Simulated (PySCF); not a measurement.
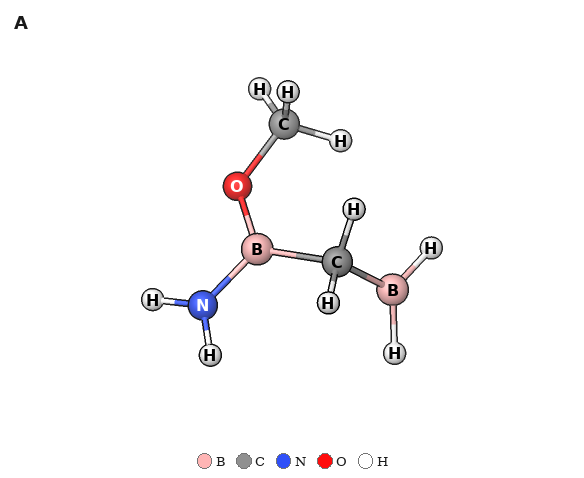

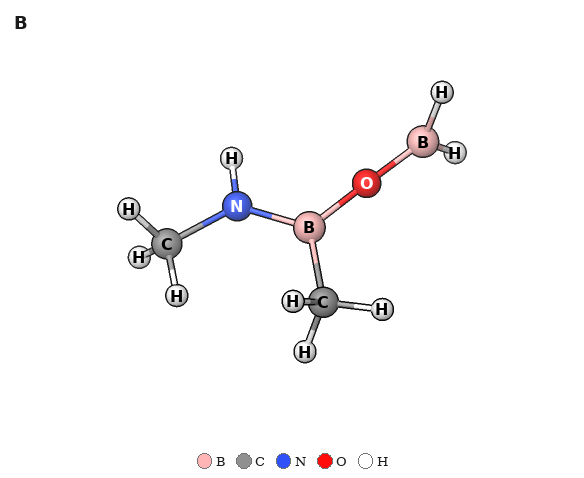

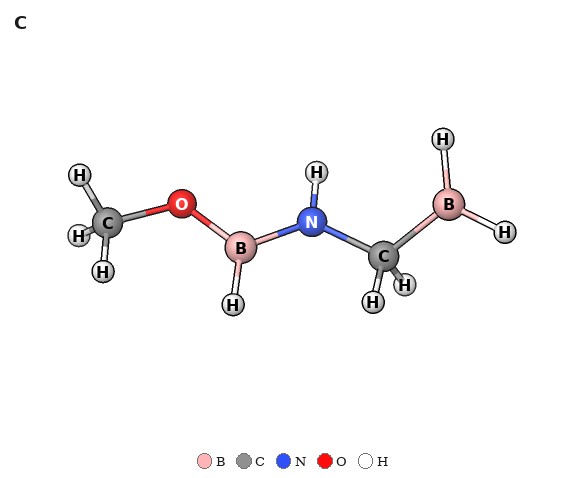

3 stationary structures of one formula. Geometries: GFN2-xTB. Electronic energies: B3LYP/def2-SVPD (PySCF 2.14.0), without zero-point energy. No frequency run is at hand to confirm each as a minimum. Each is one conformer, not always the lowest.

Question: How are they related?

Answer: They are constitutional isomers of C2H9B2NO: A `BCB(N)OC`, B `BOB(C)NC`, C `BCNBOC`.

Question: Which structure is the most stable?

Answer: B is lowest; A lies 1.242 eV above it, C lies 2.147 eV above it.

The geometry is semi-empirical. Around B such bond lengths and angles can be off by a tenth of an ångström or more and by several degrees, and values that hang on the shape move with them.

Cost: 3 timed runs behind this (TDDFT B3LYP/def2-SVPD; inputs of 15 atoms) took 48 to 61 s of wall time each, on one thread of Intel Xeon at 2.5 GHz. The hosts were shared, so the times are rough.
